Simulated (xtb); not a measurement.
**Geometry relaxation, with input and output: C4H4F2 (part 1 of 3)**

C4H4F2, SMILES FC=CC=CF, computed with GFN2-xTB (xtb 6.7.1 later snapshot).

The geometry comes from this level: PBE0-D4/def2-TZVP.

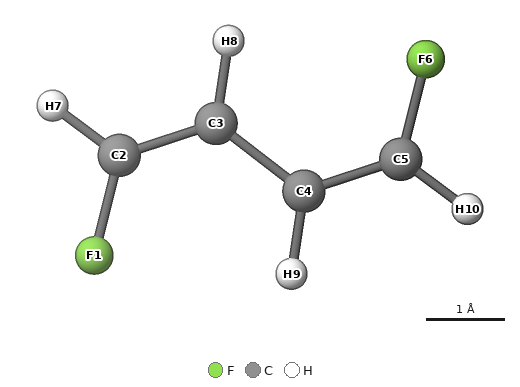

**Figure 1.** The input geometry (ball-and-stick view, seen on its broad side; atoms are numbered from 1 in the order of the input).

### Summary

| quantity | value |
| --- | --- |
| outcome | converged |
| electrons treated | 34 |
| total energy | −20.009570 hartree |
| dispersion energy | −0.004853 hartree |
| basis functions | 28 |
| HOMO | −11.00 eV |
| LUMO | −7.44 eV |
| dipole moment | 0.00 D |
| hardware | 1 thread of Arm Neoverse V1, 24 GiB of memory available, shared host |
| peak memory | 0.072 GiB |

### Input (struc.xyz)
```
10
C4H4F2
F      1.94500000    -1.25840000     0.91500000
C      1.43490000    -0.04070000     1.12600000
C      0.35230000     0.39160000     0.49120000
C     -0.38720000    -0.37940000    -0.47860000
C     -1.46990000     0.05270000    -1.11330000
F     -1.98000000     1.27050000    -0.90230000
H      2.00070000     0.52460000     1.85570000
H      0.01600000     1.39300000     0.73000000
H     -0.05080000    -1.38080000    -0.71750000
H     -2.03580000    -0.51250000    -1.84280000
```

Launched with:
```bash
xtb -o vtight --parallel 1 -- struc.xyz > out.txt 2> xtb.err
```

### The program's output
```
* xtb version 6.7.1
   ID    Z sym.   atoms
    1    9 F      1, 6
    2    6 C      2-5
    3    1 H      7-10

           -------------------------------------------------
          |                Calculation Setup                |
           -------------------------------------------------

          program call               : xtb -o vtight --parallel 1 -- struc.xyz
          coordinate file            : struc.xyz
          omp threads                :                     1

           -------------------------------------------------
          |                 G F N 2 - x T B                 |
           -------------------------------------------------

      * Hamiltonian:
        H0-scaling (s, p, d)           1.850000    2.230000    2.230000
        zeta-weighting                 0.500000
      * Dispersion:
        s8                             2.700000
        a1                             0.520000
        a2                             5.000000
        s9                             5.000000
      * Repulsion:
        kExp                           1.500000    1.000000
        rExp                           1.000000
      * Coulomb:
        alpha                          2.000000
        third order                    shell-resolved
        anisotropic                    true
        a3                             3.000000
        a5                             4.000000
        cn-shift                       1.200000
        cn-exp                         4.000000
        max-rad                        5.000000

          ...................................................
          :                      SETUP                      :
          :.................................................:
          :  # basis functions                  28          :
          :  # atomic orbitals                  28          :
          :  # shells                           16          :
          :  # electrons                        34          :
          :  max. iterations                   250          :
          :  Hamiltonian                  GFN2-xTB          :
          :  restarted?                      false          :
          :  GBSA solvation                  false          :
          :  PC potential                    false          :
          :  electronic temp.          300.0000000     K    :
          :  accuracy                    1.0000000          :
          :  -> integral cutoff          0.2500000E+02      :
          :  -> integral neglect         0.1000000E-07      :
          :  -> SCF convergence          0.1000000E-05 Eh   :
          :  -> wf. convergence          0.1000000E-03 e    :
          :  Broyden damping             0.4000000          :
          :  net charge                          0          :
          :  unpaired electrons                  0          :
          ...................................................

 iter      E             dE          RMSdq      gap      omega  full diag
   1    -20.1920108 -0.201920E+02  0.457E+00    3.72       0.0  T
   2    -20.2128491 -0.208383E-01  0.295E+00    3.54       1.0  T
   3    -20.2135333 -0.684245E-03  0.165E+00    3.61       1.0  T
   4    -20.2257958 -0.122625E-01  0.356E-01    3.57       1.0  T
   5    -20.2260978 -0.301982E-03  0.732E-02    3.58       1.0  T
   6    -20.2261067 -0.887938E-05  0.228E-02    3.58       1.4  T
   7    -20.2261061  0.523043E-06  0.856E-03    3.58       3.7  T
   8    -20.2261068 -0.628260E-06  0.312E-03    3.58      10.1  T
   9    -20.2261069 -0.818103E-07  0.914E-04    3.58      34.6  T
  10    -20.2261069 -0.129815E-08  0.140E-04    3.58     225.9  T

   *** convergence criteria satisfied after 10 iterations ***

         #    Occupation            Energy/Eh            Energy/eV
      -------------------------------------------------------------
         1        2.0000           -0.8281238             -22.5344
       ...           ...                  ...                  ...
        11        2.0000           -0.5305519             -14.4371
        12        2.0000           -0.5226000             -14.2207
        13        2.0000           -0.4805923             -13.0776
        14        2.0000           -0.4729961             -12.8709
        15        2.0000           -0.4656779             -12.6717
        16        2.0000           -0.4626837             -12.5903
        17        2.0000           -0.4038551             -10.9895 (HOMO)
        18                         -0.2723691              -7.4115 (LUMO)
        19                         -0.1671293              -4.5478
        20                          0.0611847               1.6649
        21                          0.0699348               1.9030
        22                          0.0796286               2.1668
       ...                                ...                  ...
        28                          0.6545088              17.8101
      -------------------------------------------------------------
                  HL-Gap            0.1314860 Eh            3.5779 eV
             Fermi-level           -0.3381121 Eh           -9.2005 eV

 SCC (total)                   0 d,  0 h,  0 min,  0.004 sec
 SCC setup                      ...        0 min,  0.000 sec (  1.534%)
 Dispersion                     ...        0 min,  0.000 sec (  1.048%)
 classical contributions        ...        0 min,  0.000 sec (  0.184%)
 integral evaluation            ...        0 min,  0.001 sec ( 12.487%)
 iterations                     ...        0 min,  0.002 sec ( 55.161%)
 molecular gradient             ...        0 min,  0.001 sec ( 26.903%)
 printout                       ...        0 min,  0.000 sec (  2.339%)

         :::::::::::::::::::::::::::::::::::::::::::::::::::::
         ::                     SUMMARY                     ::
         :::::::::::::::::::::::::::::::::::::::::::::::::::::
         :: total energy             -20.009308035438 Eh    ::
         :: gradient norm              0.010923971868 Eh/a0 ::
         :: HOMO-LUMO gap              3.577916137457 eV    ::
         ::.................................................::
         :: SCC energy               -20.226106347715 Eh    ::
         :: -> isotropic ES            0.020101032737 Eh    ::
         :: -> anisotropic ES          0.000236938602 Eh    ::
         :: -> anisotropic XC         -0.000366335927 Eh    ::
         :: -> dispersion             -0.004855648142 Eh    ::
         :: repulsion energy           0.216798312276 Eh    ::
         :: add. restraining           0.000000000000 Eh    ::
         :: total charge               0.000000000000 e     ::
         :::::::::::::::::::::::::::::::::::::::::::::::::::::

      -----------------------------------------------------------
     |                   =====================                   |
     |                        A N C O P T                        |
     |                   =====================                   |
     |               Approximate Normal Coordinate               |
     |                Rational Function Optimizer                |
      -----------------------------------------------------------

          ...................................................
          :                      SETUP                      :
          :.................................................:
          :   optimization level         verytight          :
          :   max. optcycles                   200          :
          :   ANC micro-cycles                  20          :
          :   degrees of freedom                24          :
          :.................................................:
          :   RF solver                   davidson          :
          :   write xtbopt.log                true          :
          :   linear?                        false          :
          :   energy convergence         0.1000000E-06 Eh   :
          :   grad. convergence          0.2000000E-03 Eh/α :
          :   maximum RF displ.          1.0000000          :
          :   Hlow (freq-cutoff)         0.1000000E-01      :
          :   Hmax (freq-cutoff)         5.0000000          :
          :   S6 in model hess.         20.0000000          :
          ...................................................

generating ANC from exact Hessian ...
Using Lindh-Hessian (1995)
 Shifting diagonal of input Hessian by    4.3309605990438068E-003
 Lowest  eigenvalues of input Hessian
    0.000000    0.000000    0.000000    0.000000    0.000000    0.000000
    0.010000    0.015569    0.021121    0.024617    0.051999    0.052471
    0.053909    0.114108    0.117103    0.117376    0.137400    0.200185
 Highest eigenvalues
    1.004001    1.343290    1.605873    1.859061    1.963297    2.167247

........................................................................
.............................. CYCLE    1 ..............................
........................................................................

 iter      E             dE          RMSdq      gap      omega  full diag
   1    -20.2261069 -0.202261E+02  0.899E-05    3.58       0.0  T
   2    -20.2261069 -0.209219E-10  0.640E-05    3.58     494.2  T
   3    -20.2261069 -0.422880E-10  0.145E-05    3.58    2179.5  T
     SCC iter.                  ...        0 min,  0.001 sec
     gradient                   ...        0 min,  0.001 sec
 * total energy  :   -20.0093080 Eh     change       -0.1108624E-09 Eh
   gradient norm :     0.0109249 Eh/α   predicted     0.0000000E+00 (-100.00%)
   displ. norm   :     0.0454365 α      lambda       -0.3041701E-03
   maximum displ.:     0.0406144 α      in ANC's #8, #11, #20, ...

........................................................................
.............................. CYCLE    2 ..............................
........................................................................

 iter      E             dE          RMSdq      gap      omega  full diag
   1    -20.2259439 -0.202259E+02  0.758E-02    3.55       0.0  T
   2    -20.2259447 -0.801374E-06  0.461E-02    3.55       1.0  T
   3    -20.2259406  0.411483E-05  0.234E-02    3.55       1.4  T
   4    -20.2259457 -0.511004E-05  0.223E-03    3.55      14.2  T
   5    -20.2259457 -0.889036E-08  0.400E-04    3.55      79.0  T
   6    -20.2259457 -0.774396E-09  0.223E-04    3.55     142.1  T
     SCC iter.                  ...        0 min,  0.001 sec
     gradient                   ...        0 min,  0.001 sec
 * total energy  :   -20.0095145 Eh     change       -0.2064350E-03 Eh
   gradient norm :     0.0050576 Eh/α   predicted    -0.1523979E-03 ( -26.18%)
   displ. norm   :     0.0326494 α      lambda       -0.8315434E-04
   maximum displ.:     0.0260567 α      in ANC's #8, #5, #11, ...

........................................................................
.............................. CYCLE    3 ..............................
........................................................................

 iter      E             dE          RMSdq      gap      omega  full diag
   1    -20.2261519 -0.202262E+02  0.530E-02    3.55       0.0  T
   2    -20.2261524 -0.478595E-06  0.319E-02    3.55       1.0  T
   3    -20.2261506  0.178275E-05  0.153E-02    3.55       2.1  T
   4    -20.2261528 -0.218950E-05  0.188E-03    3.55      16.8  T
   5    -20.2261528 -0.800149E-08  0.445E-04    3.55      71.1  T
   6    -20.2261528  0.213891E-09  0.324E-04    3.55      97.6  T
     SCC iter.                  ...        0 min,  0.001 sec
     gradient                   ...        0 min,  0.001 sec
 * total energy  :   -20.0095623 Eh     change       -0.4778270E-04 Eh
   gradient norm :     0.0024124 Eh/α   predicted    -0.4162054E-04 ( -12.90%)
   displ. norm   :     0.0114266 α      lambda       -0.8708455E-05
   maximum displ.:     0.0098114 α      in ANC's #5, #8, #11, ...

........................................................................
.............................. CYCLE    4 ..............................
........................................................................

 iter      E             dE          RMSdq      gap      omega  full diag
   1    -20.2262090 -0.202262E+02  0.130E-02    3.56       0.0  T
   2    -20.2262091 -0.392540E-07  0.752E-03    3.56       4.2  T
   3    -20.2262090  0.326277E-07  0.224E-03    3.56      14.1  T
   4    -20.2262091 -0.397308E-07  0.664E-04    3.56      47.6  T
   5    -20.2262091 -0.223628E-08  0.176E-04    3.56     179.7  T
     SCC iter.                  ...        0 min,  0.001 sec
     gradient                   ...        0 min,  0.001 sec
 * total energy  :   -20.0095683 Eh     change       -0.6017985E-05 Eh
   gradient norm :     0.0009460 Eh/α   predicted    -0.4353652E-05 ( -27.66%)
   displ. norm   :     0.0131691 α      lambda       -0.3355798E-05
   maximum displ.:     0.0116309 α      in ANC's #5, #11, #8, ...

........................................................................
.............................. CYCLE    5 ..............................
........................................................................

 iter      E             dE          RMSdq      gap      omega  full diag
   1    -20.2262257 -0.202262E+02  0.110E-02    3.57       0.0  T
   2    -20.2262257 -0.237170E-07  0.636E-03    3.56       5.0  T
   3    -20.2262257 -0.980876E-09  0.839E-04    3.56      37.7  T
   4    -20.2262257 -0.556756E-09  0.469E-04    3.56      67.5  T
     SCC iter.                  ...        0 min,  0.001 sec
     gradient                   ...        0 min,  0.001 sec
 * total energy  :   -20.0095700 Eh     change       -0.1694972E-05 Eh
   gradient norm :     0.0007704 Eh/α   predicted    -0.1677883E-05 (  -1.01%)
   displ. norm   :     0.0029768 α      lambda       -0.4340150E-06
   maximum displ.:     0.0023848 α      in ANC's #5, #8, #7, ...

........................................................................
.............................. CYCLE    6 ..............................
........................................................................

 iter      E             dE          RMSdq      gap      omega  full diag
   1    -20.2262120 -0.202262E+02  0.401E-03    3.56       0.0  T
   2    -20.2262120 -0.343142E-08  0.233E-03    3.56      13.6  T
   3    -20.2262120  0.572200E-10  0.317E-04    3.56      99.8  T
   4    -20.2262120  0.439613E-10  0.242E-04    3.56     130.7  T
     SCC iter.                  ...        0 min,  0.001 sec
     gradient                   ...        0 min,  0.001 sec
 * total energy  :   -20.0095703 Eh     change       -0.3225667E-06 Eh
   gradient norm :     0.0001517 Eh/α   predicted    -0.2177308E-06 ( -32.50%)
   displ. norm   :     0.0013156 α      lambda       -0.6169942E-07
   maximum displ.:     0.0012460 α      in ANC's #7, #4, #1, ...

........................................................................
.............................. CYCLE    7 ..............................
........................................................................

 iter      E             dE          RMSdq      gap      omega  full diag
   1    -20.2262116 -0.202262E+02  0.227E-03    3.56       0.0  T
   2    -20.2262116 -0.392827E-09  0.139E-03    3.56      22.7  T
   3    -20.2262116  0.378887E-08  0.698E-04    3.56      45.3  T
   4    -20.2262116 -0.449510E-08  0.304E-05    3.56    1041.5  T
     SCC iter.                  ...        0 min,  0.001 sec
     gradient                   ...        0 min,  0.001 sec
 * total energy  :   -20.0095703 Eh     change        0.7621541E-08 Eh
   gradient norm :     0.0001089 Eh/α   predicted    -0.3054482E-07 (-500.77%)
   displ. norm   :     0.0009434 α      lambda       -0.4356276E-07
   maximum displ.:     0.0007503 α      in ANC's #7, #5, #8, ...
```

Time and hardware: the xtb run behind this (10 atoms in its input) took 0.05 s of wall time on one thread of Arm Neoverse V1. The machine was shared, so the time is rough.
